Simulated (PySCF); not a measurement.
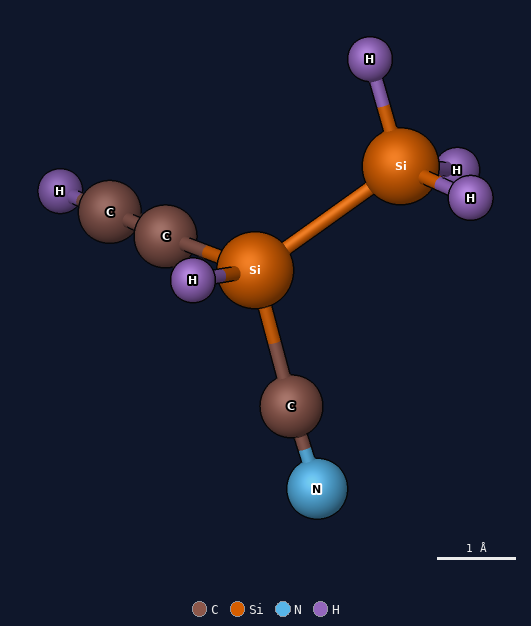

**Figure 1.** The input geometry (ball-and-stick view, seen at a tilt). Bond lengths as drawn: C–C 1.20 Å, C–H 1.05 Å, C–N 1.15 Å, C–Si 1.85 to 1.87 Å, H–Si 1.46 to 1.47 Å and Si–Si 2.32 Å.

# Run report: C3H5NSi2, excited-state calculation

The run: excited-state calculation of C3H5NSi2. Method and program: TDDFT PBE0/cc-pVDZ, vertical, gas phase, core orbitals frozen in the response (PySCF 2.14.0).

The geometry comes from this level: GFN2-xTB. It belongs to a series of runs on one base structure; here: PBE0/cc-pVDZ; 12 states.

The input
```
{"job": {"kind": "uv", "xc": "PBE0", "basis": "cc-pVDZ", "nstates": 12, "ntriplets": 5, "tda": false}, "charge": 0, "multiplicity": 1}
C      2.625750    -1.048854     0.104083
C      1.651018    -0.350182     0.195254
Si     0.108067     0.664325     0.327641
Si    -1.822162    -0.617961     0.305822
C      0.197787     1.733793    -1.207426
N      0.207512     2.376117    -2.156350
H      3.486148    -1.649781     0.024987
H      0.307859     1.615517     1.432977
H     -1.908009    -1.445152    -0.897939
H     -3.015245     0.229039     0.372443
H     -1.833301    -1.504191     1.472543
```

The first line tells a small driver script what to run in PySCF; the rest is the geometry in Å.

Launched with:
```bash
OMP_NUM_THREADS=1 python <driver script> task.json out
```

Log
```
coarse grid: 10672 points
cycle   1  E = -750.4495219723  dE =  5.125e-01  |g| = 4.561e-01  |ddm| = 6.538e+00
cycle   2  E = -750.3303876950  dE =  1.191e-01  |g| = 8.444e-01  |ddm| = 1.884e+00
cycle   3  E = -750.5014169824  dE = -1.710e-01  |g| = 1.796e-01  |ddm| = 1.132e+00
cycle   4  E = -750.5088247329  dE = -7.408e-03  |g| = 4.327e-02  |ddm| = 2.864e-01
cycle   5  E = -750.5090351468  dE = -2.104e-04  |g| = 3.185e-02  |ddm| = 8.184e-02
cycle   6  E = -750.5092981478  dE = -2.630e-04  |g| = 3.178e-03  |ddm| = 4.391e-02
cycle   7  E = -750.5093014341  dE = -3.286e-06  |g| = 6.261e-04  |ddm| = 6.874e-03
final grid: 95328 points
cycle   8  E = -750.5286992924  dE = -1.345e-05  |g| = 3.710e-03  |ddm| = 4.045e-02
cycle   9  E = -750.5286997480  dE = -4.556e-07  |g| = 3.596e-03  |ddm| = 1.574e-02
cycle  10  E = -750.5287035469  dE = -3.799e-06  |g| = 8.823e-04  |ddm| = 7.695e-03
cycle  11  E = -750.5287037160  dE = -1.691e-07  |g| = 2.579e-04  |ddm| = 1.258e-03
cycle  12  E = -750.5287037304  dE = -1.435e-08  |g| = 6.309e-05  |ddm| = 4.084e-04
cycle  13  E = -750.5287037310  dE = -5.955e-10  |g| = 4.221e-05  |ddm| = 1.223e-04
cycle  14  E = -750.5287037314  dE = -4.711e-10  |g| = 5.325e-06  |ddm| = 6.126e-05
```

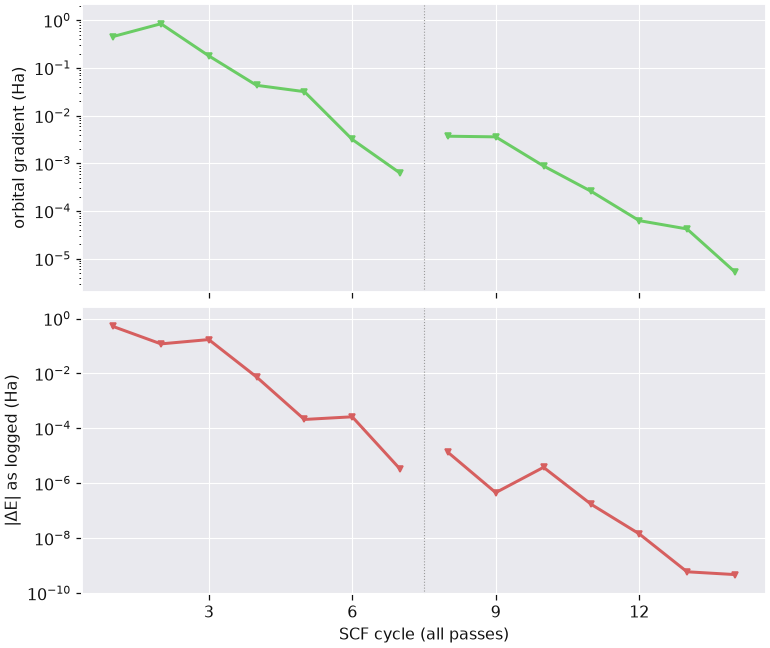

**Figure 2.** Convergence of the self-consistent field: orbital gradient and size of the energy change against the SCF cycle. The dotted line marks the change from a coarse to the final integration grid. The first 7 cycles use a coarse grid, the final grid takes over at cycle 8, and the field converges after 14 cycles in all.

```
converged SCF energy = -750.5287037314

Static polarisability (au): isotropic 81.475, principal 63.486 83.410 97.530

Singlet excitations
state   eV       nm        f      main configurations
  1   5.9725    207.6   0.00377   H->L 0.51, H-1->L+1 0.12
  2   6.2177    199.4   0.00886   H->L+1 0.22, H->L 0.19, H-1->L 0.19
  3   6.2490    198.4   0.00743   H-1->L+1 0.33, H-1->L 0.24, H->L+1 0.13
  4   6.6011    187.8   0.01516   H->L+2 0.57, H->L+1 0.31
  5   6.8342    181.4   0.00109   H-1->L+2 0.65, H-1->L+1 0.30
  6   7.0219    176.6   0.03455   H-2->L 0.29, H->L+2 0.10
  7   7.1456    173.5   0.06570   H-3->L+2 0.22, H->L+3 0.15, H-2->L+2 0.12
  8   7.2665    170.6   0.07306   H-1->L 0.20, H-2->L 0.15, H-1->L+3 0.13
  9   7.3323    169.1   0.02875   H-2->L+1 0.22, H-3->L 0.19, H-3->L+2 0.13
 10   7.3744    168.1   0.00760   H->L+3 0.27, H-2->L 0.21, H-3->L+2 0.18
 11   7.5283    164.7   0.02305   H-2->L+1 0.38, H-1->L+3 0.15, H-2->L+2 0.14
 12   7.6477    162.1   0.03448   H->L+4 0.41, H->L+3 0.22, H-2->L+1 0.11

Triplet excitations (Tamm-Dancoff, eV): 4.8919 5.3451 5.3563 5.8117 5.9492
```

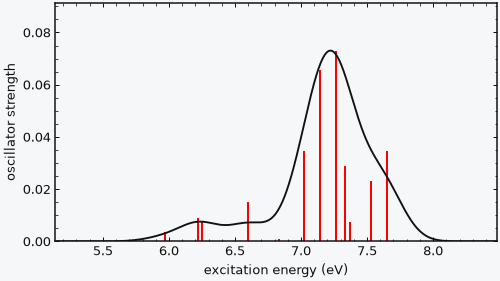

**Figure 3.** Computed excitations as sticks (degenerate states added up, dark ones marked on the axis), with a Gaussian envelope of 0.35 eV full width at half maximum, scaled to the tallest. Of the 12 states the lowest lies at 5.97 eV (f = 0.004); the strongest line is at 7.27 eV, or 171 nm (f = 0.073).

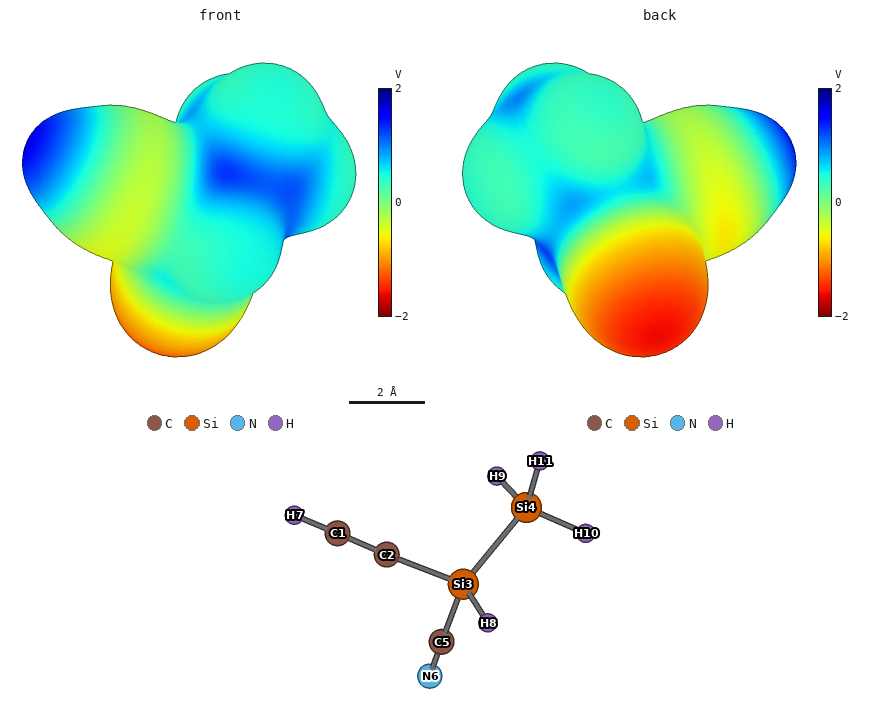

**Figure 4.** The molecular electrostatic potential painted on the density surface at 0.001 e/bohr³, seen at a tilt and from behind; the colour scale runs from red (negative) to blue (positive). The bare structure is drawn below in the same view. Its dipole moment is 3.80 D.

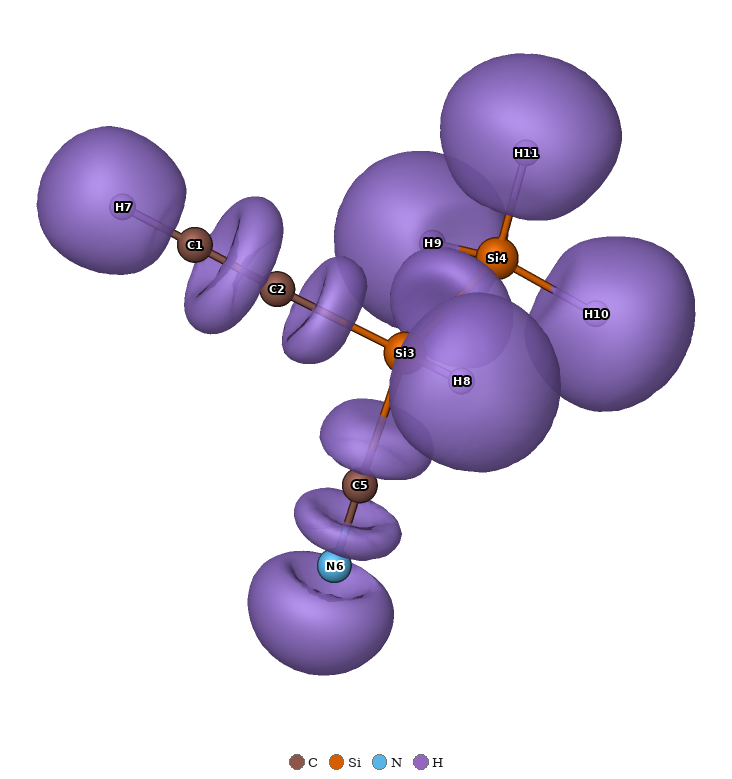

**Figure 5.** Isosurface of the ELF at 0.8 (purple), seen at a tilt. Only the valence region is drawn (cores and ρ < 0.01 e/Å³ removed). Profiles from the grid: C–N (1.15 Å): the ELF peaks at about 0.90 between the atoms; a double or triple bond. C–C (1.20 Å): the ELF peaks at about 0.85 between the atoms; a multiple bond by its length, whose ELF region spreads away from the axis.

Summary

| quantity | value |
| --- | --- |
| outcome | converged |
| total energy | −750.528704 hartree |
| HOMO | −8.39 eV |
| LUMO | −0.74 eV |
| dipole moment | 3.80 D |
| mean polarisability | 81.48 a.u. |
| lowest singlet excitation | 5.97 eV |
| hardware | 1 CPU thread, shared host |
| wall time | 22 s |
| peak memory | 0.56 GiB |

Settings chosen away from the usual ones: PBE0/cc-pVDZ; 12 states.

Hardware used: one thread of Intel Xeon Platinum 8488C. The machine was shared with other jobs.
